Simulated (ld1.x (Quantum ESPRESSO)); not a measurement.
# Ra: pseudopotential generation

Radium (Ra, Z = 88), core [Xe] 4f14 5d10 6s2, reference valence 6p6 6d0.5 7s1.5 7p0, valence charge 8. Level asked for: PAW potential, PBEsol, scalar-relativistic, made with ld1.x (Quantum ESPRESSO) 7.5.

**Input file**
```
 &input
   title='Ra', zed=88., rel=1, dft='PBESOL', iswitch=3,
   config='[Rn] 6d0.5 7s1.5 7p0',
   nld=3, rlderiv=4.50, eminld=-3.0, emaxld=5.0, deld=0.02
 /
 &inputp
   pseudotype=3, lpaw=.true., tm=.true., lloc=-1, rcloc=3.00,
   nlcc=.true., rcore=3.00,
   which_augfun='PSQ', rmatch_augfun_nc=.true.,
   file_pseudopw='Ra.UPF', file_wfcaegen='ae.wfc', file_wfcncgen='nc.wfc', file_beta='beta', file_chi='chi', file_wfcusgen='us.wfc'
 /
6
7S  1  0   1.50   0.00  2.80  3.00  0.0
7S  1  0   0.00   1.85  2.80  3.00  0.0
6P  2  1   6.00   0.00  2.95  4.05  0.0
7P  3  1   0.00   0.00  2.95  4.05  0.0
6D  3  2   0.50   0.00  3.70  4.15  0.0
6D  3  2   0.00   0.30  3.70  4.15  0.0
 &test
   configts(1)='6p6 6d0.5 7s1.5 7p0'
 /
```

Launched with:
```bash
ld1.x < Ra.in > Ra.out
```

**Output**
```
     Program LD1 v.7.5
     --------------------------- All-electron run ----------------------------

     Ra
     scalar relativistic calculation

     atomic number is 88.00
     dft =PBESOL   lsd =0 sic =0 latt =0  beta=0.20 tr2=1.0E-14
     Exchange-correlation= PBESOL
                           (   1   4  10   8   0   0   0)
     mesh =1287 r(mesh) =  99.25211 a.u. xmin = -7.00 dx = 0.01250
     1 Ry =  13.60569312 eV, c = 137.03599908

     n l     nl                  e(Ry)          e(Ha)          e(eV)
     1 0     1S 1( 2.00)     -7659.2571     -3829.6285   -104209.5011
     2 0     2S 1( 2.00)     -1407.5947      -703.7973    -19151.3015
     2 1     2P 1( 6.00)     -1185.5690      -592.7845    -16130.4876
     3 0     3S 1( 2.00)      -349.1317      -174.5659     -4750.1793
     3 1     3P 1( 6.00)      -286.7934      -143.3967     -3902.0235
     4 0     4S 1( 2.00)       -85.6131       -42.8066     -1164.8258
     4 1     4P 1( 6.00)       -65.2254       -32.6127      -887.4373
     3 2     3D 1(10.00)      -229.1154      -114.5577     -3117.2741
     5 0     5S 1( 2.00)       -17.8001        -8.9001      -242.1830
     5 1     5P 1( 6.00)       -11.7087        -5.8543      -159.3049
     4 2     4D 1(10.00)       -43.4999       -21.7500      -591.8466
     6 0     6S 1( 2.00)        -2.5550        -1.2775       -34.7625
     5 2     5D 1(10.00)        -5.0656        -2.5328       -68.9208
     4 3     4F 1(14.00)       -20.0125       -10.0063      -272.2844
     6 1     6P 1( 6.00)        -1.2032        -0.6016       -16.3710
     6 2     6D 1( 0.50)        -0.0892        -0.0446        -1.2139
     7 0     7S 1( 1.50)        -0.2360        -0.1180        -3.2111
     7 1     7P 1( 0.00)        -0.0708        -0.0354        -0.9632

     final scf error:  4.1E-15 reached in  36 iterations

     Etot =  -49935.939033 Ry,  -24967.969516 Ha, -679413.062285 eV

     Ekin =   57773.945865 Ry,   28886.972932 Ha,  786054.577943 eV
     Encl = -125654.659901 Ry,  -62827.329951 Ha,-1709618.742091 eV
     Eh   =   18804.790524 Ry,    9402.395262 Ha,  255852.209111 eV
     Exc  =    -860.015520 Ry,    -430.007760 Ha,  -11701.107247 eV

     normalization and overlap integrals

     s(1S/1S) =  1.000000  <r> =   0.0146  <r2> =    0.0003  r(max) =   0.0087
     s(2S/2S) =  1.000000  <r> =   0.0612  <r2> =    0.0044  r(max) =   0.0516
     s(2P/2P) =  1.000000  <r> =   0.0564  <r2> =    0.0039  r(max) =   0.0438
     s(3S/3S) =  1.000000  <r> =   0.1578  <r2> =    0.0285  r(max) =   0.1455
     s(3P/3P) =  1.000000  <r> =   0.1611  <r2> =    0.0301  r(max) =   0.1474
     s(4S/4S) =  1.000000  <r> =   0.3439  <r2> =    0.1334  r(max) =   0.3239
     s(4P/4P) =  1.000000  <r> =   0.3688  <r2> =    0.1544  r(max) =   0.3448
     s(3D/3D) =  1.000000  <r> =   0.1463  <r2> =    0.0250  r(max) =   0.1207
     s(5S/5S) =  1.000000  <r> =   0.7313  <r2> =    0.5978  r(max) =   0.6857
     s(5P/5P) =  1.000000  <r> =   0.8256  <r2> =    0.7653  r(max) =   0.7673
     s(4D/4D) =  1.000000  <r> =   0.3843  <r2> =    0.1701  r(max) =   0.3491
     s(6S/6S) =  1.000000  <r> =   1.6737  <r2> =    3.1347  r(max) =   1.5071
     s(5D/5D) =  1.000000  <r> =   0.9960  <r2> =    1.1302  r(max) =   0.8804
     s(4F/4F) =  1.000000  <r> =   0.3877  <r2> =    0.1772  r(max) =   0.3081
     s(6P/6P) =  1.000000  <r> =   2.0992  <r2> =    4.9802  r(max) =   1.8407
     s(6D/6D) =  1.000000  <r> =   4.3725  <r2> =   23.3678  r(max) =   3.0730
     s(7S/7S) =  1.000000  <r> =   4.7581  <r2> =   25.5955  r(max) =   4.0966
     s(7P/7P) =  1.000000  <r> =   7.0012  <r2> =   56.1565  r(max) =   5.8134

     ------------------------ End of All-electron run ------------------------

     --------------------- Generating PAW atomic setup --------------------

      Generating local potential from pseudized AE potential:
      Matching radius rcloc =   3.0000

      Local pseudo, rcloc= 2.997 Estimated cut-off energy=     2.80 Ry

      Computing core charge for nlcc:

       r > 3.03 : true rho core
       r < 3.03 : rho core = a sin(br)/r    a=   0.11  b=   0.93

      Integrated core pseudo-charge :   0.43
      Wfc-us  7S rcutus= 2.997  Estimated cut-off energy=    12.93 Ry
      Wfc-us  7S rcutus= 2.997  Estimated cut-off energy=     6.60 Ry
      Wfc-us  6P rcutus= 4.046  Estimated cut-off energy=     5.42 Ry
      Wfc-us  7P rcutus= 4.046  Estimated cut-off energy=    10.15 Ry
      Wfc-us  6D rcutus= 4.148  Estimated cut-off energy=     6.59 Ry
      Wfc-us  6D rcutus= 4.148  Estimated cut-off energy=     9.06 Ry

     Required augmentation: PSQ   radius:    4.150000
      Problem with multipole  6  2:  6  2 l3=  4      0.0000207

     Q pseudized with Bessel functions
     Expected ecutrho=      41.1605 due to l1=  1   l2=  1

     Estimated PAW energy = -880.993136 Ryd

     The PAW screened D coefficients
     1.06463     0.31108     0.00000     0.00000     0.00000     0.00000
     0.31108     0.37098     0.00000     0.00000     0.00000     0.00000
     0.00000     0.00000    -0.60284     0.51466     0.00000     0.00000
     0.00000     0.00000     0.51466     0.48760     0.00000     0.00000
     0.00000     0.00000     0.00000     0.00000     0.02676     0.04032
     0.00000     0.00000     0.00000     0.00000     0.04032     0.04881

     The PAW descreened D coefficients (US)
    -0.49084     0.06793     0.00000     0.00000     0.00000     0.00000
     0.06793     0.60225     0.00000     0.00000     0.00000     0.00000
     0.00000     0.00000     1.44288     0.03323     0.00000     0.00000
     0.00000     0.00000     0.03323    -2.43358     0.00000     0.00000
     0.00000     0.00000     0.00000     0.00000     0.33996     0.30846
     0.00000     0.00000     0.00000     0.00000     0.30846     0.07099

     ------------------- End of pseudopotential generation -------------------

     --------------------------- All-electron run ----------------------------

     Ra
     scalar relativistic calculation

     atomic number is 88.00
     dft = SLA  PW   PSX  PSC   lsd =0 sic =0 latt =0  beta=0.20 tr2=1.0E-14
     Exchange-correlation=  SLA  PW   PSX  PSC
                           (   1   4  10   8   0   0   0)
     mesh =1287 r(mesh) =  99.25211 a.u. xmin = -7.00 dx = 0.01250
     1 Ry =  13.60569312 eV, c = 137.03599908

     n l     nl                  e(Ry)          e(Ha)          e(eV)
     1 0     1S 1( 2.00)     -7659.2571     -3829.6285   -104209.5011
     2 0     2S 1( 2.00)     -1407.5947      -703.7973    -19151.3015
     2 1     2P 1( 6.00)     -1185.5690      -592.7845    -16130.4876
     3 0     3S 1( 2.00)      -349.1317      -174.5659     -4750.1793
     3 1     3P 1( 6.00)      -286.7934      -143.3967     -3902.0235
     4 0     4S 1( 2.00)       -85.6131       -42.8066     -1164.8258
     4 1     4P 1( 6.00)       -65.2254       -32.6127      -887.4373
     3 2     3D 1(10.00)      -229.1154      -114.5577     -3117.2741
     5 0     5S 1( 2.00)       -17.8001        -8.9001      -242.1830
     5 1     5P 1( 6.00)       -11.7087        -5.8543      -159.3049
     4 2     4D 1(10.00)       -43.4999       -21.7500      -591.8466
     6 0     6S 1( 2.00)        -2.5550        -1.2775       -34.7625
     5 2     5D 1(10.00)        -5.0656        -2.5328       -68.9208
     4 3     4F 1(14.00)       -20.0125       -10.0063      -272.2844
     6 1     6P 1( 6.00)        -1.2032        -0.6016       -16.3710
     6 2     6D 1( 0.50)        -0.0892        -0.0446        -1.2139
     7 0     7S 1( 1.50)        -0.2360        -0.1180        -3.2111
     7 1     7P 1( 0.00)        -0.0708        -0.0354        -0.9632

     final scf error:  4.1E-15 reached in  36 iterations

     Etot =  -49935.939033 Ry,  -24967.969516 Ha, -679413.062285 eV

     Ekin =   57773.945865 Ry,   28886.972932 Ha,  786054.577943 eV
     Encl = -125654.659901 Ry,  -62827.329951 Ha,-1709618.742091 eV
     Eh   =   18804.790524 Ry,    9402.395262 Ha,  255852.209111 eV
     Exc  =    -860.015520 Ry,    -430.007760 Ha,  -11701.107247 eV

     normalization and overlap integrals

     s(1S/1S) =  1.000000  <r> =   0.0146  <r2> =    0.0003  r(max) =   0.0087
     s(2S/2S) =  1.000000  <r> =   0.0612  <r2> =    0.0044  r(max) =   0.0516
     s(2P/2P) =  1.000000  <r> =   0.0564  <r2> =    0.0039  r(max) =   0.0438
     s(3S/3S) =  1.000000  <r> =   0.1578  <r2> =    0.0285  r(max) =   0.1455
     s(3P/3P) =  1.000000  <r> =   0.1611  <r2> =    0.0301  r(max) =   0.1474
     s(4S/4S) =  1.000000  <r> =   0.3439  <r2> =    0.1334  r(max) =   0.3239
     s(4P/4P) =  1.000000  <r> =   0.3688  <r2> =    0.1544  r(max) =   0.3448
     s(3D/3D) =  1.000000  <r> =   0.1463  <r2> =    0.0250  r(max) =   0.1207
     s(5S/5S) =  1.000000  <r> =   0.7313  <r2> =    0.5978  r(max) =   0.6857
     s(5P/5P) =  1.000000  <r> =   0.8256  <r2> =    0.7653  r(max) =   0.7673
     s(4D/4D) =  1.000000  <r> =   0.3843  <r2> =    0.1701  r(max) =   0.3491
     s(6S/6S) =  1.000000  <r> =   1.6737  <r2> =    3.1347  r(max) =   1.5071
     s(5D/5D) =  1.000000  <r> =   0.9960  <r2> =    1.1302  r(max) =   0.8804
     s(4F/4F) =  1.000000  <r> =   0.3877  <r2> =    0.1772  r(max) =   0.3081
     s(6P/6P) =  1.000000  <r> =   2.0992  <r2> =    4.9802  r(max) =   1.8407
     s(6D/6D) =  1.000000  <r> =   4.3725  <r2> =   23.3678  r(max) =   3.0730
     s(7S/7S) =  1.000000  <r> =   4.7581  <r2> =   25.5955  r(max) =   4.0966
     s(7P/7P) =  1.000000  <r> =   7.0012  <r2> =   56.1565  r(max) =   5.8134

     ------------------------ End of All-electron run ------------------------

     Computing logarithmic derivative in   4.49935

       Warning: n=1, l=0 expected 0 nodes, found 1
       Setting wfc to zero for this iteration
       (This warning will only be printed once per wavefunction)

       Zero norm: self consistency problem; state:  3 (l=  0, j=0.0)

       Warning: n=2, l=1 expected 0 nodes, found 2
       Setting wfc to zero for this iteration
       (This warning will only be printed once per wavefunction)

       Zero norm: self consistency problem; state:  3 (l=  0, j=0.0)
       Zero norm: self consistency problem; state:  1 (l=  1, j=0.0)

       Warning: n=3, l=2 expected 0 nodes, found 1
       Setting wfc to zero for this iteration
       (This warning will only be printed once per wavefunction)

       Zero norm: self consistency problem; state:  2 (l=  2, j=0.0)
       Zero norm: self consistency problem; state:  3 (l=  0, j=0.0)
       Zero norm: self consistency problem; state:  3 (l=  0, j=0.0)

 %%%%%%%%%%%%%%%%%%%%%%%%%%%%%%%%%%%%%%%%%%%%%%%%%%%%%%%%%%%%%%%%%%%%%%%%%%%%%%
     Error in routine new_paw_hamiltonian (1):
     negative rho
 %%%%%%%%%%%%%%%%%%%%%%%%%%%%%%%%%%%%%%%%%%%%%%%%%%%%%%%%%%%%%%%%%%%%%%%%%%%%%%

     stopping ...
```

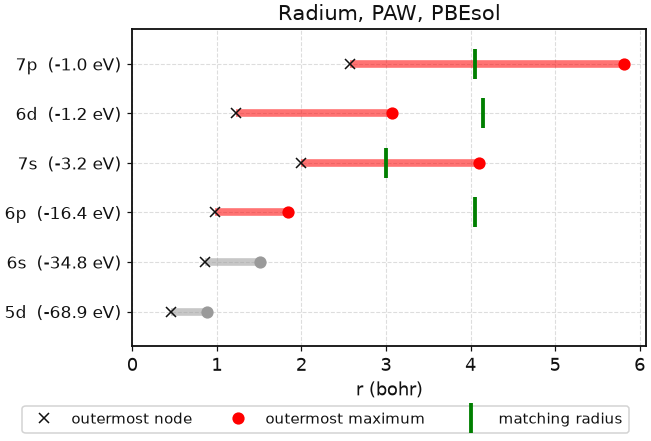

*Outer shells of the all-electron reference atom: each bar runs from the outermost node (or the nucleus) to the outermost maximum of u(r); the tick is the radius chosen for the pseudo-wave. Shells without a tick have no pseudo-wave of their own. Levels, nodes and maxima are from ld1.x, scalar-relativistic.*

- Radii against the shells: 6p: 4.05 bohr, outside the maximum; 7s: 3.00 bohr, between node and maximum; 6d: 4.15 bohr, outside the maximum; 7p: 4.05 bohr, between node and maximum.

**What the run reported**

```
 quantity                      value
  outcome        ended with an error
 hardware  1 CPU thread, shared host
wall time                     0.73 s
```

**What went wrong**

The generator stopped with the message “new_paw_hamiltonian: negative rho”. In words: the spherical valence density built from the smooth waves and the augmentation charge turned negative at some radius.
